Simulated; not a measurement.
Run report: C6H12CuN2O4, molecular dynamics

The run: molecular dynamics of C6H12CuN2O4 (trans-Cu(NH3)2(malonaldehydate)2), multiplicity 2. Method and program: UKS PBE, rpa/def2-SVP.

The geometry comes from this level: PBE-D4/def2-SVP.

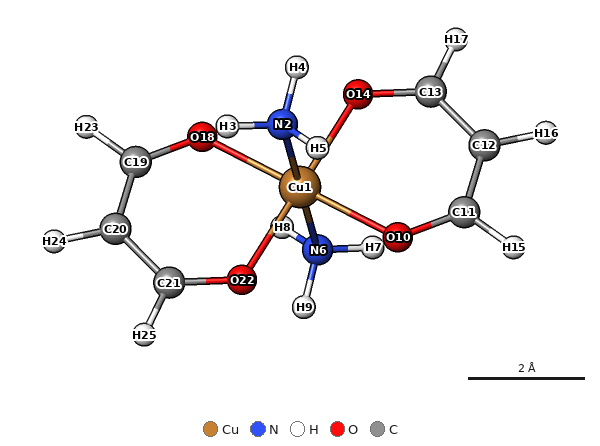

The structure as given in the input (ball-and-stick view, seen at an oblique angle; atoms are numbered from 1 in the order of the input). Sticks mark near contacts.

## Outcome

```csv
quantity,value
outcome,refused by the program
hardware,"2 CPU threads, shared host"
```

The program refused the input: “forces are implemented only for Hartree–Fock and Kohn–Sham states of molecules, for MP2, coupled cluster and FCI on these and for active spaces without a correction or with SC-NEVPT2: ask for no forces”

## The input
```yaml
crystal:
  periodic: [false, false, false]
  atoms:
    - {symbol: Cu, position_ang: [-0.000816, 0.000595, 0.000281]}
    - {symbol: N, position_ang: [-0.108914, -0.112650, 2.314182]}
    - {symbol: H, position_ang: [-0.805861, -0.772085, 2.684868]}
    - {symbol: H, position_ang: [-0.332307, 0.808141, 2.713661]}
    - {symbol: H, position_ang: [0.800278, -0.395019, 2.702589]}
    - {symbol: N, position_ang: [0.110728, 0.111230, -2.313593]}
    - {symbol: H, position_ang: [0.801046, 0.777994, -2.683610]}
    - {symbol: H, position_ang: [-0.800188, 0.380858, -2.707127]}
    - {symbol: H, position_ang: [0.347380, -0.807982, -2.708937]}
    - {symbol: O, position_ang: [2.035778, -0.080217, 0.079309]}
    - {symbol: C, position_ang: [2.763394, 0.949926, -0.023143]}
    - {symbol: C, position_ang: [2.363326, 2.302277, -0.105875]}
    - {symbol: C, position_ang: [1.022168, 2.738187, -0.021265]}
    - {symbol: O, position_ang: [-0.026870, 2.038158, 0.081864]}
    - {symbol: H, position_ang: [3.870178, 0.767905, -0.044042]}
    - {symbol: H, position_ang: [3.149045, 3.067398, -0.187926]}
    - {symbol: H, position_ang: [0.869616, 3.849472, -0.041272]}
    - {symbol: O, position_ang: [-2.037030, 0.081217, -0.078879]}
    - {symbol: C, position_ang: [-2.764728, -0.948708, 0.023355]}
    - {symbol: C, position_ang: [-2.364874, -2.301079, 0.105533]}
    - {symbol: C, position_ang: [-1.023766, -2.737078, 0.021013]}
    - {symbol: O, position_ang: [0.025372, -2.037097, -0.082296]}
    - {symbol: H, position_ang: [-3.870984, -0.766950, 0.043693]}
    - {symbol: H, position_ang: [-3.150722, -3.066097, 0.187387]}
    - {symbol: H, position_ang: [-0.871258, -3.848394, 0.040211]}
basis:
  gaussian: {orbitals: def2-SVP}
magnetization: {spin_polarized: true, initial_magnetization: 1}
hamiltonian: {xc: {name: PBE}}
correlation: {method: rpa}
md: {timestep: 0.5 fs, n_steps: 15, ensemble: nve, temperature: 1500, initial_velocities: maxwell_boltzmann, seed: 270}
scf: {omitted_lower_state_checks: [starts]}
```

Command:
```bash
dft run in.yaml --threads 2 --pin off --events-out ev --progress --plain --max-ram 22528MiB --backend cuda --devices 0, --max-vram 18GiB
```

## The program's output
```
Error: forces are implemented only for Hartree–Fock and Kohn–Sham states of molecules, for MP2, coupled cluster and FCI on these and for active spaces without a correction or with SC-NEVPT2: ask for no forces
```

Timing: the run behind this (25 atoms in its input) lasted 0.05 s of wall time on one NVIDIA H100 GPU, with 2 threads of AMD EPYC 7R13. The machine and GPU were shared with other jobs. The program was a development build.
